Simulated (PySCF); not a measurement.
# Geometry relaxation of C2H7NSSi2

C2H7NSSi2, computed with PBE0-D3(BJ)/def2-SVP geometry optimisation, gas phase (PySCF 2.14.0).

It belongs to a series of runs on one base structure; here: constitutional isomer.

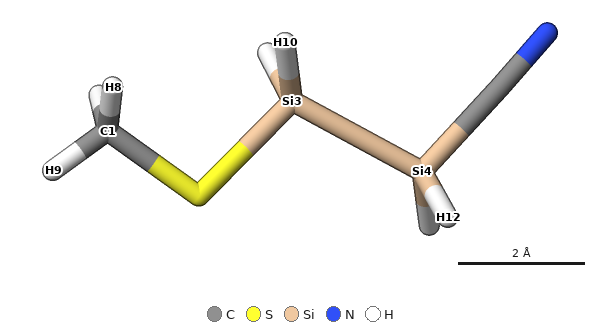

The structure as given in the input (stick view, seen at a tilt; atoms are numbered from 1 in the order of the input).

Key numbers:

| quantity | value |
| --- | --- |
| outcome | converged |
| total energy | −1111.418645 hartree |
| dipole moment | 4.06 D |
| point group | C1 |
| hardware | 1 CPU thread, shared host |
| wall time | 52 s |
| peak memory | 0.54 GiB |

Input file:
```
{"job": {"xc": "PBE0", "basis": "def2-SVP", "d3": "d3bj", "grid": 1, "shake": 0.01, "kind": "geom"}, "charge": 0, "multiplicity": 1}
C     -2.906120     0.213570    -0.254390
S     -1.542490    -0.663960    -1.005220
Si     0.083470     0.256910     0.035860
Si     2.049610    -0.750290    -0.765940
C      3.396490     0.043120     0.189190
N      4.224620     0.565450     0.801540
H     -2.820040     1.297830    -0.469000
H     -2.927420     0.068710     0.807720
H     -3.833870    -0.144050    -0.693630
H     -0.178100     0.063780     1.480880
H     -0.025480     1.695530    -0.199760
H      2.167010    -2.184600    -0.484300
H      2.318140    -0.478880    -2.175770
```

The first line tells a small driver script what to run in PySCF; the rest is the geometry in Å.

Command:
```bash
OMP_NUM_THREADS=1 python <driver script> task.json out
```

Log:
```
step   0  E = -1111.41333009  max force = 0.021369
step   1  E = -1111.41808955  max force = 0.006218
step   2  E = -1111.41853207  max force = 0.002348
step   3  E = -1111.41862339  max force = 0.000496
step   4  E = -1111.41863508  max force = 0.000755
step   5  E = -1111.41863587  max force = 0.000672
step   6  E = -1111.41863684  max force = 0.000527
step   7  E = -1111.41864497  max force = 0.000423
optimisation converged
```

Trajectory as extended XYZ (Å, eV, eV/Å), 8 frames, from step=0 to step=7:
```
13
Properties=species:S:1:pos:R:3:forces:R:3 step=0 energy=-30243.09715
C    -2.9061    0.2136   -0.2544    0.0573   1.0988  -0.5808
S    -1.5425   -0.6640   -1.0052    0.4573  -0.6699  -0.5357
Si    0.0835    0.2569    0.0359   -0.5733  -0.5523  -0.1316
Si    2.0496   -0.7503   -0.7659   -0.3637   0.1941   0.3224
C     3.3965    0.0431    0.1892    0.0406   0.0033  -0.0810
N     4.2246    0.5655    0.8015    0.4780   0.3082   0.3757
H    -2.8200    1.2978   -0.4690   -0.1252  -0.2321   0.0923
H    -2.9274    0.0687    0.8077   -0.1071  -0.1773   0.9961
H    -3.8339   -0.1441   -0.6936   -0.3027  -0.2191  -0.1610
H    -0.1781    0.0638    1.4809    0.2861  -0.1104   0.3471
H    -0.0255    1.6955   -0.1998    0.3029   0.6855  -0.1576
H     2.1670   -2.1846   -0.4843   -0.1434  -0.4493   0.0716
H     2.3181   -0.4789   -2.1758   -0.0068   0.1205  -0.5574
13
Properties=species:S:1:pos:R:3:forces:R:3 step=1 energy=-30243.22666
C    -2.8645    0.0838   -0.3471   -0.0379  -0.0713   0.1634
S    -1.4640   -0.8069   -1.1078   -0.0009   0.0941   0.0457
Si    0.1323    0.1905   -0.0976    0.3197   0.1028   0.1239
Si    2.1572   -0.6510   -0.9406   -0.1559  -0.1089  -0.1861
C     3.5568    0.1608   -0.0286   -0.0924  -0.0048   0.0393
N     4.3920    0.6930    0.5749    0.0525   0.0179   0.0015
H    -2.8239    1.1573   -0.5692    0.0179   0.0629  -0.0391
H    -2.8915   -0.0672    0.7452    0.0113  -0.0093  -0.1294
H    -3.7830   -0.3311   -0.7822   -0.0024  -0.0316  -0.0221
H     0.1202   -0.0520    1.3830   -0.0755   0.0169  -0.0712
H     0.1375    1.6713   -0.3276   -0.1195  -0.0396   0.0007
H     2.2477   -2.1196   -0.7065    0.0811  -0.0090  -0.0073
H     2.3396   -0.3427   -2.3916    0.0019  -0.0199   0.0808
13
Properties=species:S:1:pos:R:3:forces:R:3 step=2 energy=-30243.23871
C    -2.8656    0.0825   -0.3427   -0.0103  -0.0108   0.0102
S    -1.4446   -0.7809   -1.0939   -0.0226   0.0117  -0.0088
Si    0.1513    0.2128   -0.0809    0.1208   0.0581   0.0515
Si    2.1490   -0.6613   -0.9485   -0.0734  -0.0854  -0.0699
C     3.5541    0.1472   -0.0421   -0.0111   0.0260   0.0467
N     4.3965    0.6769    0.5543    0.0109  -0.0033  -0.0159
H    -2.8387    1.1593   -0.5618    0.0015  -0.0087  -0.0024
H    -2.9016   -0.0787    0.7442    0.0046  -0.0016  -0.0120
H    -3.7695   -0.3488   -0.7938    0.0072  -0.0025  -0.0045
H     0.1178   -0.0302    1.3951   -0.0151   0.0107   0.0001
H     0.1261    1.6906   -0.3151   -0.0256  -0.0047   0.0050
H     2.2547   -2.1296   -0.7149    0.0200   0.0086  -0.0016
H     2.3268   -0.3535   -2.3954   -0.0069   0.0019   0.0016
13
Properties=species:S:1:pos:R:3:forces:R:3 step=3 energy=-30243.24119
C    -2.8659    0.0798   -0.3382    0.0030  -0.0092  -0.0255
S    -1.4288   -0.7603   -1.0815    0.0016  -0.0081  -0.0073
Si    0.1671    0.2334   -0.0634   -0.0141   0.0154   0.0131
Si    2.1371   -0.6700   -0.9564    0.0017  -0.0247  -0.0120
C     3.5529    0.1346   -0.0597    0.0047   0.0083   0.0083
N     4.4048    0.6608    0.5263    0.0000  -0.0035  -0.0109
H    -2.8509    1.1577   -0.5521   -0.0029  -0.0023   0.0071
H    -2.9098   -0.0899    0.7462   -0.0018   0.0023   0.0178
H    -3.7578   -0.3622   -0.8027   -0.0012   0.0058   0.0058
H     0.1284   -0.0081    1.4121    0.0068   0.0043   0.0063
H     0.1330    1.7100   -0.3000    0.0158   0.0042   0.0040
H     2.2448   -2.1375   -0.7223   -0.0064   0.0031   0.0023
H     2.3013   -0.3619   -2.4041   -0.0071   0.0045  -0.0090
13
Properties=species:S:1:pos:R:3:forces:R:3 step=4 energy=-30243.24151
C    -2.8670    0.0791   -0.3323    0.0041  -0.0031  -0.0149
S    -1.4226   -0.7500   -1.0729    0.0088  -0.0021   0.0027
Si    0.1740    0.2439   -0.0534   -0.0388  -0.0022  -0.0034
Si    2.1294   -0.6744   -0.9620    0.0167   0.0032   0.0060
C     3.5557    0.1257   -0.0764    0.0044  -0.0037  -0.0083
N     4.4154    0.6490    0.5007   -0.0014  -0.0016  -0.0068
H    -2.8575    1.1579   -0.5420   -0.0014  -0.0008   0.0065
H    -2.9145   -0.0948    0.7514   -0.0010   0.0023   0.0124
H    -3.7544   -0.3658   -0.8024   -0.0017   0.0041   0.0056
H     0.1389    0.0034    1.4223    0.0068   0.0002   0.0031
H     0.1448    1.7205   -0.2904    0.0173   0.0028   0.0015
H     2.2322   -2.1418   -0.7270   -0.0085  -0.0004   0.0020
H     2.2818   -0.3665   -2.4111   -0.0053   0.0012  -0.0063
13
Properties=species:S:1:pos:R:3:forces:R:3 step=5 energy=-30243.24153
C    -2.8684    0.0816   -0.3170    0.0007   0.0053   0.0072
S    -1.4175   -0.7346   -1.0578    0.0105   0.0057   0.0104
Si    0.1824    0.2574   -0.0403   -0.0346  -0.0173  -0.0185
Si    2.1169   -0.6813   -0.9730    0.0183   0.0281   0.0203
C     3.5626    0.1096   -0.1101    0.0034  -0.0136  -0.0197
N     4.4362    0.6275    0.4508   -0.0023   0.0005  -0.0019
H    -2.8649    1.1617   -0.5193    0.0012   0.0015   0.0030
H    -2.9188   -0.0991    0.7658    0.0012   0.0013   0.0011
H    -3.7521   -0.3649   -0.7926   -0.0007   0.0011   0.0039
H     0.1564    0.0176    1.4358    0.0020  -0.0041  -0.0014
H     0.1659    1.7342   -0.2773    0.0081   0.0001  -0.0017
H     2.2090   -2.1488   -0.7359   -0.0051  -0.0039  -0.0002
H     2.2486   -0.3748   -2.4247   -0.0026  -0.0047  -0.0025
13
Properties=species:S:1:pos:R:3:forces:R:3 step=6 energy=-30243.24156
C    -2.8687    0.0869   -0.3013   -0.0016   0.0081   0.0180
S    -1.4191   -0.7259   -1.0476    0.0048   0.0062   0.0075
Si    0.1858    0.2626   -0.0356   -0.0115  -0.0161  -0.0177
Si    2.1091   -0.6860   -0.9823    0.0085   0.0271   0.0178
C     3.5682    0.0979   -0.1363    0.0013  -0.0124  -0.0174
N     4.4507    0.6122    0.4136   -0.0009   0.0011   0.0004
H    -2.8662    1.1679   -0.4990    0.0022   0.0028   0.0005
H    -2.9173   -0.0979    0.7811    0.0023   0.0007  -0.0039
H    -3.7533   -0.3578   -0.7768    0.0000  -0.0003   0.0024
H     0.1675    0.0223    1.4406   -0.0018  -0.0046  -0.0028
H     0.1787    1.7395   -0.2724   -0.0013  -0.0010  -0.0023
H     2.1936   -2.1537   -0.7437   -0.0008  -0.0042  -0.0019
H     2.2271   -0.3819   -2.4358   -0.0013  -0.0074  -0.0005
13
Properties=species:S:1:pos:R:3:forces:R:3 step=7 energy=-30243.24178
C    -2.8679    0.0973   -0.2779   -0.0030   0.0074   0.0208
S    -1.4268   -0.7183   -1.0375   -0.0056   0.0023  -0.0015
Si    0.1874    0.2632   -0.0363    0.0218  -0.0047  -0.0069
Si    2.1016   -0.6920   -0.9952   -0.0073   0.0097   0.0048
C     3.5739    0.0846   -0.1671   -0.0007  -0.0033  -0.0064
N     4.4647    0.5957    0.3723    0.0010   0.0003   0.0007
H    -2.8627    1.1789   -0.4716    0.0022   0.0028  -0.0012
H    -2.9092   -0.0911    0.8042    0.0026   0.0004  -0.0054
H    -3.7577   -0.3424   -0.7483    0.0003  -0.0006   0.0014
H     0.1780    0.0218    1.4399   -0.0043  -0.0026  -0.0025
H     0.1890    1.7403   -0.2724   -0.0102  -0.0013  -0.0012
H     2.1793   -2.1599   -0.7549    0.0038  -0.0026  -0.0032
H     2.2066   -0.3918   -2.4507   -0.0005  -0.0079   0.0005
```

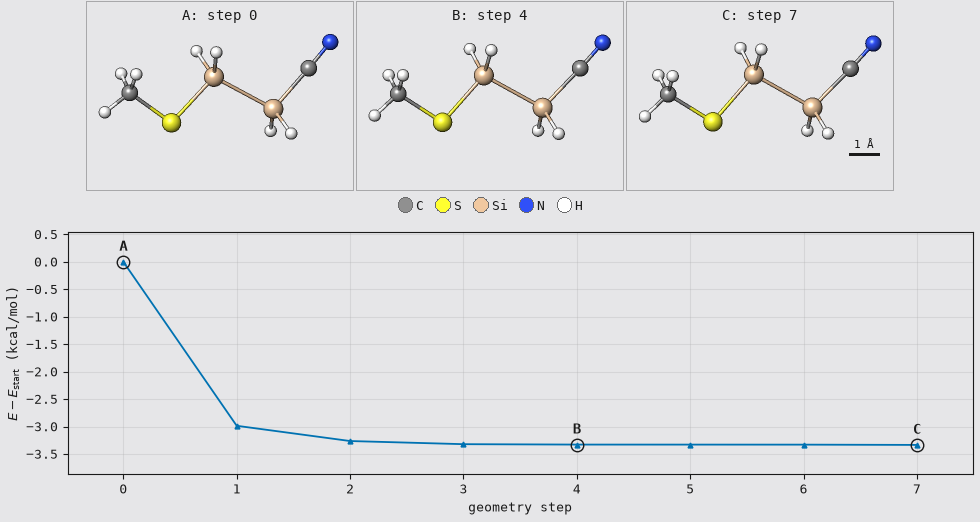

Frames of the relaxation (ball-and-stick view, seen at a tilt) above the curves, on which the letters mark them (steps are counted from 0).

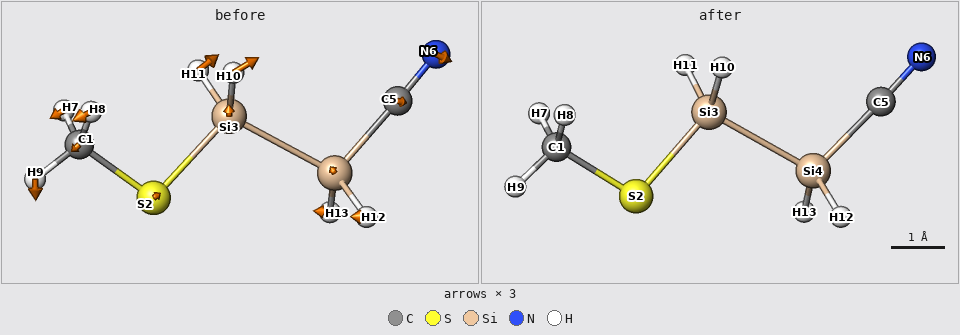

Before (left) and after (right) the relaxation, at one scale (ball-and-stick view, seen at a tilt). The orange arrows give the displacements, magnified 3 times. After 7 geometry steps the energy has fallen by 3.34 kcal/mol. The largest force component goes from 1.1 to 0.022 eV/Å. The largest move after the best rigid fit is that of H10, 0.19 Å. Largest moves by element: H 0.19 Å, N 0.13 Å, Si 0.08 Å, C 0.07 Å, S 0.06 Å. Distances before and after: C1–S2 1.787 → 1.822 Å, Si3–H11 1.462 → 1.496 Å, Si4–H13 1.461 → 1.490 Å, Si4–C5 1.832 → 1.859 Å. Among the angles that change: S2–Si3–H10 106.5° → 112.5°, S2–Si3–H11 106.8° → 112.3°, Si4–Si3–H10 115.1° → 110.1°. (Atoms are counted from 1 in the order of the input.)

Hardware: one thread of Arm Neoverse V2. The machine was shared with other jobs.
